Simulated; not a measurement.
# CaTaO: what a guessed cell relaxes into, part 3 of 3

Where does this trial cell of CaTaO go when cell and atoms are let free?

DFT PBE, scalar-relativistic, plane waves, PAW. Earlier steps stand in the parts before.

**6. Final relaxation**

The end of the coarse run is made exact in the group found at a tolerance of 0.06 Å and reduced to its primitive cell.

The input, input.yaml:

```yaml
crystal:
  lattice:
    - [3.4117141036, 0.0, 0.0]
    - [0.0, 3.4117141036, 0.0]
    - [0.0, 0.0, 4.1761671405]
  atoms:
    - { symbol: Ca, position: [0.5, 0.5, 0.5] }
    - { symbol: Ta, position: [0.0, 0.0, 0.0] }
    - { symbol: O, position: [0.0, 0.0, 0.5] }
basis:
  ecutwfc: 420
kpoints:
  mp_grid: { grid: [14, 14, 12] }
hamiltonian:
  xc: pbe
scf:
  occupations: { method: gaussian, width: 0.1 }
output:
  forces: true
  stress: true
  eigenvalues: true
  write_density: true
  write_potential: true
  elf: true
  volumetric_format: npy
relax:
  adjacent_minimum: "off"
  f_tol: 0.01
  max_steps: 80
  cell: { stress_tol: 0.05 }
```

Command:

```
> dft run input.yaml --threads 1 --pin off --max-ram 2560MiB --backend cpu --events-out ev --progress --plain --runs-dir out
```

What it wrote:

```text
Warning: RAYON_NUM_THREADS=1 ignored (pool sized by the plan → 1); use --threads N
Engine: dft, x86_64-unknown-linux-gnu
Pseudopotentials: kind: paw
Pseudopotential: Ca, paw, valence charge 10, recommended cutoff 420 eV (normal), Ca.paw
Pseudopotential: Ta, paw, valence charge 13, recommended cutoff 420 eV (normal), Ta.paw
Pseudopotential: O, paw, valence charge 6, recommended cutoff 420 eV (normal), O.paw
Functional definition: PBE
  parameter kappa = 0.804
  parameter beta = 0.06672455060314922
  exchange = pbe_x(kappa = kappa, mu = beta*pi^2/3)
  correlation = pbe_c(beta = beta)
Crystal: 3 atoms, lattice volume = 48.610 Å³
Basis set: ecut = 420 eV, 945 PW (Γ), exchange–correlation on 48×48×60 points (8 copies of the dense FFT grid, shifted against one another)
Bands: 19, of which v1, the nominal top of the filled ones, is band 15 counted from 1 (14 counted from 0)
Symmetry: 16 space group operations
Space group: P4/mmm (ITA 123), of the structure as read, at distance tolerance 3.6e-5 Å
k-points: 252 of 2352
Non-local potential: Ca, projectors of the file, l = 0: 3, l = 1: 2, l = 2: 2
Non-local potential: Ta, projectors of the file, l = 0: 3, l = 1: 2, l = 2: 2, l = 3: 1
Non-local potential: O, projectors of the file, l = 0: 2, l = 1: 2, l = 2: 1
PAW form: soft (Blöchl's): semilocal exchange-correlation on the pseudo side does not see the compensation charge
PAW one-centre angular grid: Ca, 110 points (default); XC on 64 Gauss nodes
PAW one-centre angular grid: Ta, 590 points (default); XC on 64 Gauss nodes
PAW one-centre angular grid: O, 110 points (default); XC on 64 Gauss nodes
Initial density: superposition of atomic densities (neutral atoms: chi_scale 0, normalization atom), corrected by the library's trained network
Initial wavefunctions: pseudopotential atomic-orbital guess
Functional: x = pbe(κ = 0.804, μ = 0.2195149727645171), c = pbe(β = 0.06672455060314922)
SCF iter   1: F=—  HF=-12317.776550 eV  |F-HF|=—  |Δ(HF+E_count)|=         —  Δρ=6.49e-3  dr2=1.44e-2  ethr=1.77e-3  ⟨swp⟩=6.1  Hψ=26501  notcnv=0
preconditioner: auto → Kerker (q_TF=auto, 2.503 Å⁻¹)  [metal: Δε(μ)=0.010 eV  Ē_g=13.635 eV  σ=0.100 eV  W_gap=0.06  n_scr=14 (ndim 8)  ℏωp=23.2 eV  f_vac=0.000  D(μ)=1.90/eV (n_scr^D=18)]
SCF iter   2: F=—  HF=-12317.774897 eV  |F-HF|=—  |Δ(HF+E_count)|=   1.65e-3  Δρ=3.42e-3  dr2=3.46e-3  ethr=4.98e-5  ⟨swp⟩=1.2  Hψ=6892  notcnv=0
SCF iter   3: F=—  HF=-12317.774528 eV  |F-HF|=—  |Δ(HF+E_count)|=   3.69e-4  Δρ=1.42e-3  dr2=9.17e-4  ethr=1.19e-5  ⟨swp⟩=2.1  Hψ=5530  notcnv=0
SCF iter   4: F=—  HF=-12317.774395 eV  |F-HF|=—  |Δ(HF+E_count)|=   1.34e-4  Δρ=3.39e-4  dr2=6.28e-5  ethr=3.16e-6  ⟨swp⟩=2.0  Hψ=5598  notcnv=0
SCF iter   5: F=—  HF=-12317.774432 eV  |F-HF|=—  |Δ(HF+E_count)|=   3.74e-5  Δρ=1.46e-4  dr2=8.80e-6  ethr=2.17e-7  ⟨swp⟩=2.0  Hψ=6247  notcnv=0
SCF iter   6: F=—  HF=-12317.774430 eV  |F-HF|=—  |Δ(HF+E_count)|=   1.41e-6  Δρ=3.44e-5  dr2=6.36e-7  ethr=3.03e-8  ⟨swp⟩=2.0  Hψ=5642  notcnv=0
SCF iter   7: F=-12317.774430 eV  HF=-12317.774430 eV  |F-HF|=4.42e-8  |Δ(HF+E_count)|=   4.53e-8  Δρ=8.90e-6  dr2=7.44e-8  ethr=3.45e-10  ⟨swp⟩=9.1  Hψ=29243  notcnv=0
the search or the solves at the SCF's close seem to have found levels that the self-consistency loop had missed (the run counts 1). By its estimate they hold under 1e-12 electrons; where the run keeps them, the occupations were computed again with them
SCF 1 converged in 7 iterations: F = -12317.774430 eV  dr2 = 7.44e-8
relax step   1: F+E_penalty+E_count = -12317.77443040 eV  Δ(F+E_penalty+E_count) = +0.000e0 eV  max|allowed force component| = 1.565e-29 eV/Å  Δτ_max = 0.0000 Å  P = +0.130 GPa  Ω = 48.610 Å³  (7 SCF iters, dr2 threshold 1.00e-7 eV, accepted)
Crystal: 3 atoms, lattice volume = 48.756 Å³
Initial density: handed on by an earlier stage of this run
Initial wavefunctions: those handed on with the density
iter 1 solved again at ethr=1.30e-7 eV; its pass at ethr=3.10e-3 eV (dr2=3.78e-5 eV) is discarded
SCF iter   1: F=—  HF=-12317.774349 eV  |F-HF|=—  |Δ(HF+E_count)|=         —  Δρ=2.34e-4  dr2=3.80e-5  ethr=1.30e-7  ⟨swp⟩=2.0  Hψ=28030  notcnv=0
preconditioner: auto → Kerker (q_TF=auto, 2.502 Å⁻¹)  [metal: Δε(μ)=0.006 eV  Ē_g=13.657 eV  σ=0.100 eV  W_gap=0.03  n_scr=14 (ndim 8)  ℏωp=23.2 eV  f_vac=0.000  D(μ)=1.90/eV (n_scr^D=18)]
SCF iter   2: F=—  HF=-12317.774385 eV  |F-HF|=—  |Δ(HF+E_count)|=   3.57e-5  Δρ=1.31e-4  dr2=9.93e-6  ethr=1.30e-7  ⟨swp⟩=2.0  Hψ=6098  notcnv=0
SCF iter   3: F=—  HF=-12317.774383 eV  |F-HF|=—  |Δ(HF+E_count)|=   1.97e-6  Δρ=4.44e-5  dr2=1.05e-6  ethr=3.42e-8  ⟨swp⟩=2.0  Hψ=6015  notcnv=0
SCF iter   4: F=-12317.774382 eV  HF=-12317.774383 eV  |F-HF|=1.20e-7  |Δ(HF+E_count)|=   1.51e-7  Δρ=2.16e-5  dr2=1.80e-7  ethr=8.16e-10  ⟨swp⟩=9.8  Hψ=32807  notcnv=0
SCF 2 converged in 4 iterations: F = -12317.774382 eV  dr2 = 1.80e-7
relax step   2: F+E_penalty+E_count = -12317.77438247 eV  Δ(F+E_penalty+E_count) = +4.793e-5 eV  max|allowed force component| = 3.471e-29 eV/Å  Δτ_max = 0.0000 Å  P = -0.124 GPa  Ω = 48.756 Å³  energy of the carried Pulay correction = -2.471e-4 eV  (4 SCF iters, dr2 threshold 2.37e-7 eV, accepted)
Crystal: 3 atoms, lattice volume = 48.656 Å³
iter 1 solved again at ethr=5.67e-7 eV; its pass at ethr=3.10e-3 eV (dr2=1.65e-4 eV) is discarded
SCF iter   1: F=—  HF=-12317.774232 eV  |F-HF|=—  |Δ(HF+E_count)|=         —  Δρ=5.93e-4  dr2=1.66e-4  ethr=5.67e-7  ⟨swp⟩=2.1  Hψ=28170  notcnv=0
preconditioner: auto → Kerker (q_TF=auto, 2.503 Å⁻¹)  [metal: Δε(μ)=0.002 eV  Ē_g=13.678 eV  σ=0.100 eV  W_gap=0.01  n_scr=14 (ndim 8)  ℏωp=23.2 eV  f_vac=0.000  D(μ)=1.90/eV (n_scr^D=18)]
SCF iter   2: F=—  HF=-12317.774236 eV  |F-HF|=—  |Δ(HF+E_count)|=   3.60e-6  Δρ=3.41e-4  dr2=5.76e-5  ethr=5.67e-7  ⟨swp⟩=1.2  Hψ=4873  notcnv=0
SCF iter   3: F=—  HF=-12317.774219 eV  |F-HF|=—  |Δ(HF+E_count)|=   1.68e-5  Δρ=1.43e-4  dr2=1.61e-5  ethr=1.99e-7  ⟨swp⟩=2.0  Hψ=5921  notcnv=0
SCF iter   4: F=—  HF=-12317.774215 eV  |F-HF|=—  |Δ(HF+E_count)|=   3.62e-6  Δρ=5.52e-5  dr2=1.93e-6  ethr=5.55e-8  ⟨swp⟩=2.0  Hψ=5959  notcnv=0
SCF iter   5: F=-12317.774215 eV  HF=-12317.774215 eV  |F-HF|=1.43e-8  |Δ(HF+E_count)|=   4.70e-7  Δρ=1.61e-5  dr2=1.03e-7  ethr=9.63e-10  ⟨swp⟩=6.4  Hψ=29738  notcnv=0
SCF 3 converged in 5 iterations: F = -12317.774215 eV  dr2 = 1.03e-7
relax step   3: F+E_penalty+E_count = -12317.77421473 eV  Δ(F+E_penalty+E_count) = +1.677e-4 eV  max|allowed force component| = 2.104e-30 eV/Å  Δτ_max = 0.0000 Å  P = +0.435 GPa  Ω = 48.656 Å³  energy of the carried Pulay correction = -7.718e-5 eV  (5 SCF iters, dr2 threshold 2.79e-7 eV, rejected (line search))
Crystal: 3 atoms, lattice volume = 48.741 Å³
iter 1 solved again at ethr=3.03e-7 eV; its pass at ethr=3.10e-3 eV (dr2=8.79e-5 eV) is discarded
SCF iter   1: F=—  HF=-12317.774441 eV  |F-HF|=—  |Δ(HF+E_count)|=         —  Δρ=4.44e-4  dr2=8.83e-5  ethr=3.03e-7  ⟨swp⟩=2.1  Hψ=27855  notcnv=0
preconditioner: auto → Kerker (q_TF=auto, 2.502 Å⁻¹)  [metal: Δε(μ)=0.010 eV  Ē_g=13.676 eV  σ=0.100 eV  W_gap=0.06  n_scr=14 (ndim 8)  ℏωp=23.2 eV  f_vac=0.000  D(μ)=1.90/eV (n_scr^D=18)]
SCF iter   2: F=—  HF=-12317.774466 eV  |F-HF|=—  |Δ(HF+E_count)|=   2.47e-5  Δρ=2.52e-4  dr2=3.05e-5  ethr=3.03e-7  ⟨swp⟩=1.3  Hψ=5500  notcnv=0
SCF iter   3: F=—  HF=-12317.774456 eV  |F-HF|=—  |Δ(HF+E_count)|=   1.02e-5  Δρ=9.99e-5  dr2=7.61e-6  ethr=1.05e-7  ⟨swp⟩=2.0  Hψ=5985  notcnv=0
SCF iter   4: F=—  HF=-12317.774454 eV  |F-HF|=—  |Δ(HF+E_count)|=   1.67e-6  Δρ=3.76e-5  dr2=9.01e-7  ethr=2.62e-8  ⟨swp⟩=2.0  Hψ=5877  notcnv=0
SCF iter   5: F=—  HF=-12317.774455 eV  |F-HF|=—  |Δ(HF+E_count)|=   9.64e-7  Δρ=1.07e-5  dr2=4.23e-8  ethr=3.11e-9  ⟨swp⟩=2.3  Hψ=6793  notcnv=0
SCF iter   6: F=—  HF=-12317.774455 eV  |F-HF|=—  |Δ(HF+E_count)|=   3.07e-9  Δρ=2.39e-6  dr2=2.43e-9  ethr=1.46e-10  ⟨swp⟩=2.1  Hψ=6669  notcnv=0
SCF iter   7: F=—  HF=-12317.774455 eV  |F-HF|=—  |Δ(HF+E_count)|=  7.39e-10  Δρ=4.88e-7  dr2=6.14e-11  ethr=8.38e-12  ⟨swp⟩=2.3  Hψ=7470  notcnv=0
SCF iter   8: F=-12317.774455 eV  HF=-12317.774455 eV  |F-HF|=3.64e-12  |Δ(HF+E_count)|=  1.64e-11  Δρ=1.12e-7  dr2=3.96e-12  ethr=1.00e-12  ⟨swp⟩=5.2  Hψ=19255  notcnv=0
the search or the solves at the SCF's close seem to have found levels that the self-consistency loop had missed (the run counts 1). By its estimate they hold under 1e-12 electrons; where the run keeps them, the occupations were computed again with them
SCF 4 converged in 8 iterations: F = -12317.774455 eV  dr2 = 3.96e-12
relax step   4: F+E_penalty+E_count = -12317.77445506 eV  Δ(F+E_penalty+E_count) = -7.259e-5 eV  max|allowed force component| = 1.078e-29 eV/Å  Δτ_max = 0.0000 Å  P = -0.001 GPa  Ω = 48.741 Å³  energy of the carried Pulay correction = -2.213e-4 eV  (8 SCF iters, accepted)
Initial wavefunctions: pseudopotential atomic-orbital guess (no wavefunctions were taken with the density)
iter 1 solved again at ethr=1.55e-6 eV; its pass at ethr=3.10e-3 eV (dr2=4.51e-4 eV) is discarded
SCF iter   1: F=—  HF=-12317.774638 eV  |F-HF|=—  |Δ(HF+E_count)|=         —  Δρ=7.81e-5  dr2=1.13e-7  ethr=1.55e-6  ⟨swp⟩=2.6  Hψ=37176  notcnv=0
eigensolver tolerance schedule: the retry pair's looser diagonalisation over-reported the residual by 3996.86 of it (diagonalisation noise at an unbounded share of the residual, at the tolerance the schedule requests for it); recorded, not acted on — ethr = c·dr2/N_el stays at c = 1.0e-1
preconditioner: auto → Kerker (q_TF=auto, 2.502 Å⁻¹)  [metal: Δε(μ)=0.001 eV  Ē_g=13.671 eV  σ=0.100 eV  W_gap=0.01  n_scr=14 (ndim 8)  ℏωp=23.2 eV  f_vac=0.000  D(μ)=1.90/eV (n_scr^D=18)]
SCF iter   2: F=—  HF=-12317.774689 eV  |F-HF|=—  |Δ(HF+E_count)|=   5.12e-5  Δρ=3.91e-5  dr2=3.02e-8  ethr=3.89e-10  ⟨swp⟩=3.0  Hψ=11216  notcnv=0
SCF iter   3: F=—  HF=-12317.774692 eV  |F-HF|=—  |Δ(HF+E_count)|=   2.86e-6  Δρ=1.74e-5  dr2=4.98e-9  ethr=1.04e-10  ⟨swp⟩=2.0  Hψ=5325  notcnv=0
SCF iter   4: F=—  HF=-12317.774692 eV  |F-HF|=—  |Δ(HF+E_count)|=   6.69e-7  Δρ=3.55e-6  dr2=7.55e-10  ethr=1.72e-11  ⟨swp⟩=2.0  Hψ=6078  notcnv=0
SCF iter   5: F=-12317.774692 eV  HF=-12317.774692 eV  |F-HF|=1.86e-10  |Δ(HF+E_count)|=   2.62e-8  Δρ=3.74e-7  dr2=1.19e-11  ethr=1.00e-12  ⟨swp⟩=4.6  Hψ=21522  notcnv=0
SCF 5 converged in 5 iterations: F = -12317.774692 eV  dr2 = 1.19e-11
relax step   5: F+E_penalty+E_count = -12317.77469247 eV  Δ(F+E_penalty+E_count) = -2.374e-4 eV  max|allowed force component| = 7.231e-30 eV/Å  Δτ_max = 0.0000 Å  P = +0.007 GPa  Ω = 48.741 Å³  stress off target by 1.37e-2 GPa  SCF on the basis re-selected at this cell (its energy is not comparable with the rows above)  (5 SCF iters)
basis re-selected at this cell: Δ(F+E_penalty+E_count) = -2.374e-4 eV, ΔP = +0.008 GPa vs the last step (what re-selecting the basis moved, of the pressure what is left beyond the Pulay correction that the steps carried, after the strain that the cell walked since its last selection, with what the two solves' SCF thresholds leave and, on support functions, any second-order correction that the steps lacked; it is no measure of the basis error at this ecutwfc). This SCF's stress stands 1.37e-2 GPa from its target on what of the cell is left free (relax.cell.stress_tol is 5.00e-2 GPa) and its largest allowed force component is 7.23e-30 eV/Å (relax.f_tol is 1.00e-2 eV/Å): within both
SCF converged after 5 iterations
Free energy (F): -12317.774692 eV
Harris-Foulkes:  -12317.774692 eV  (|F-HF|=1.86e-10)
Internal energy: -12317.765184 eV  (E = F + TS)
E sigma→0 (E₀):  -12317.769938 eV
Entropy (-TS):   -0.009509 eV (-3.170 meV/atom)
Fermi energy:    13.291431 eV
--- Per-component energies (eV) ---
  E_band       = -256.420704
  E_kinetic    = 821.191895
  E_local      = -1638.016145  (includes V_loc(G=0)·N_el)
  E_nonlocal   = 125.739513
  E_hartree    = 558.487513
  E_xc         = -429.774784
  E_vxc        = -469.884587  (∫ρ·V_xc dr)
  E_paw        = -9412.608246  (= ΣΔE_a)
  E_vpaw       = -212.429046  (= ΣTr[D̂ρ^β])
  E_aug_tail   = 0.002627  (compensation charges beyond the density's cutoff)
  E_ewald      = -2342.787556
  E_smearing   = -0.009509  (= −TS)
  E_closure    = 0.000000  (closes the sum)
  Σ components = -12317.774692   (vs F -12317.774692, Δ=0.00e0)
--- Forces (eV/Å), atoms counted from 1 ---
  atom   1  Ca     0.00000000     0.00000000     0.00000000
  atom   2  Ta    -0.00000000    -0.00000000     0.00000000
  atom   3  O     -0.00000000    -0.00000000     0.00000000
  max |Σ_I F_I| component: 6.71e-30 eV/Å
--- Stress (GPa, compression-positive) ---
        0.013671       0.000000       0.000000
        0.000000       0.013671       0.000000
        0.000000       0.000000      -0.005585
  P = ⅓ Tr σ = 0.0073 GPa (0.073 kbar)
--- Band table (eV; the first three rows and the last of 252) ---
  k-point 0: bands = ["-55.2483", "-26.8930", "-22.0618", "-21.5354", "-21.5354", "-7.9484", "-7.9484", "-7.8883", "-7.5003", "7.7347", "8.2447", "8.2447", "8.3217", "11.2518", "13.7314", "13.7314", "15.2908", "16.3314", "16.8225"]
  k-point 1: bands = ["-55.2483", "-26.8932", "-22.0661", "-21.5352", "-21.5352", "-7.9488", "-7.9488", "-7.8962", "-7.4502", "7.4711", "8.2004", "8.2004", "8.4219", "11.2868", "13.8467", "13.8467", "15.3103", "16.2196", "16.8117"]
  k-point 2: bands = ["-55.2482", "-26.8938", "-22.0777", "-21.5347", "-21.5347", "-7.9499", "-7.9499", "-7.9146", "-7.3137", "6.8734", "8.0860", "8.0860", "8.6175", "11.3878", "14.1693", "14.1693", "15.3653", "15.9206", "16.6238"]
  k-point 251: bands = ["-55.2397", "-26.8212", "-22.1098", "-21.6495", "-21.6495", "-8.2783", "-8.2783", "-7.8730", "-6.6411", "5.1725", "7.0370", "7.0370", "11.7374", "13.7293", "13.7293", "14.8914", "14.8914", "16.8102", "17.9730"]
--- Relaxed structure (4 steps of the walk, 3 accepted, 1 SCFs on fresh bases) ---
  F+E_penalty+E_count = -12317.77469247 eV   max|allowed force component| = 7.231e-30 eV/Å   (the final SCF, on the basis selected at the relaxed cell)
  cell:  # Å, volume = 48.7409 Å³
    - [3.418803736042397, -4.501031793334464e-35, 0.0]
    - [-4.501031793334464e-35, 3.418803736042397, 0.0]
    - [0.0, 0.0, 4.1700884363610164]
  atoms:
    - { symbol: Ca, position: [0.5, 0.5, 0.5] }
    - { symbol: Ta, position: [6.425793304222885e-37, 1.4643228709355103e-37, 0.0] }
    - { symbol: O, position: [5.8917461395287575e-37, -7.235477715210755e-38, 0.5] }
```

It took 65 s on 1 thread of Intel Xeon Platinum 8259CL at 2.50GHz (Skylake/Cascade Lake), shared host; peak memory 0.56 GiB.

Step by step:

```
step  energy from step 1 (eV/cell)  largest force component (eV/Å)  pressure (GPa)  volume (Å³)
   1                        0.0000                          0.0000            0.13        48.61
   2                        0.0000                          0.0000           -0.12        48.76
   3                        0.0002                          0.0000            0.43        48.66
   4                        0.0000                          0.0000            0.00        48.74
   5                       -0.0003                          0.0000            0.01        48.74
```

Step 1 is the start. Step 5 repeats the geometry before it on a plane-wave basis chosen anew for that cell, so its energy need not be comparable with the rows above. Step 3 was tried and not accepted.

|  | before | after | change |
| --- | --- | --- | --- |
| a (Å) | 3.412 | 3.419 | +0.2 % |
| b (Å) | 3.412 | 3.419 | +0.2 % |
| c (Å) | 4.176 | 4.170 | -0.1 % |
| volume (Å³/atom) | 16.20 | 16.25 | +0.3 % |
| shortest distance (Å) | 2.088 | 2.085 | -0.1 % |
| space group (0.01 Å) | P4/mmm | P4/mmm | same |

Forces and stress were held to the start's 16 operations: a distortion of lower symmetry was not tested.

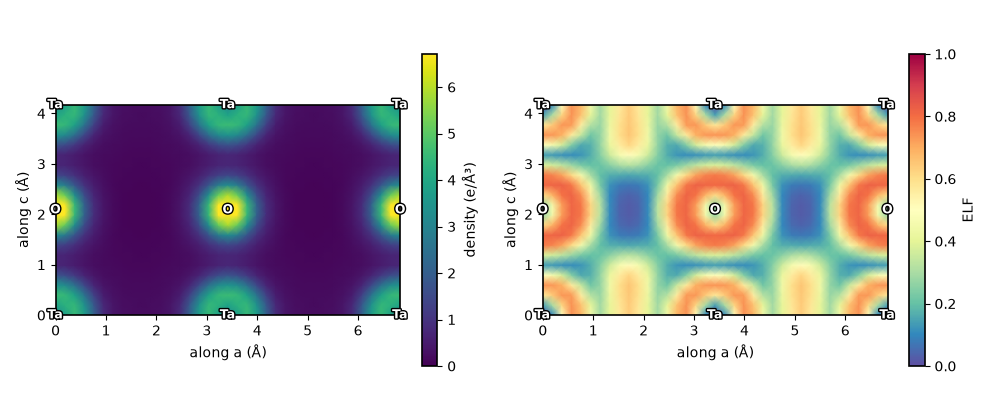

Density (left) and ELF (right) in a lattice plane of the grid's cell (edges 3.42 and 4.17 Å, at 0.000 of the third edge), which holds Ta and O. Only atoms in the plane are labelled; the density scale stops at 6.71 e/Å³. Both are smooth fields of the valence electrons: close to the nuclei they are not physical.

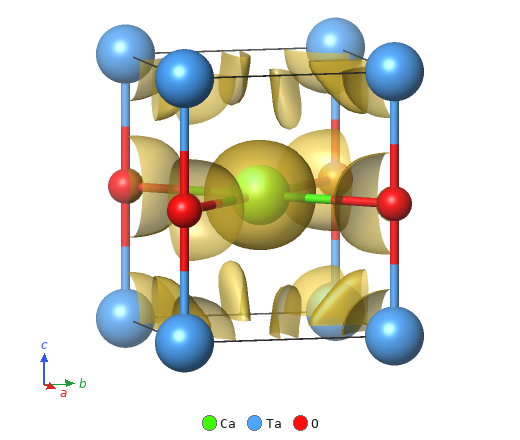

Surface of ELF = 0.59, drawn in one cell.

Maxima of ELF outside the ion cores: 0.82 in the shell around O, 0.6 Å from O; 0.65 between the atoms, 1.8 Å from Ta.

**7. Outcome**

This closing draws on all 3 parts. Changes of volume or cell count from the first structure of part 1.

| quantity | value |
| --- | --- |
| symmetry at the end (tolerance 0.05 Å) | space group P4/mmm (No. 123) |
| conventional cell | a = 3.419 Å, b = 3.419 Å, c = 4.170 Å, α = 90.00°, β = 90.00°, γ = 90.00° |
| volume | 16.25 Å³/atom |
| energy over the elements (uncorrected; H, N, O, F and Cl as molecules) | -1.23 eV/atom |
| gap on the mesh | none (metal) |

**Reading.** The symmetry goes from space group Cmmm (No. 65) to space group P4/mmm (No. 123), and the volume per atom shrinks by 7.4 % from the first guess. A negative formation energy is needed for stability but isn't enough; other structures and compounds were not set against it here. No finished test with a distortion of lower symmetry is shown, so the end may be a saddle point. The runs treat Ta without spin-orbit coupling. A spin-polarised run here lost its starting moments, which speaks against magnetism, though one start doesn't rule it out. Other magnetic orders were not searched.
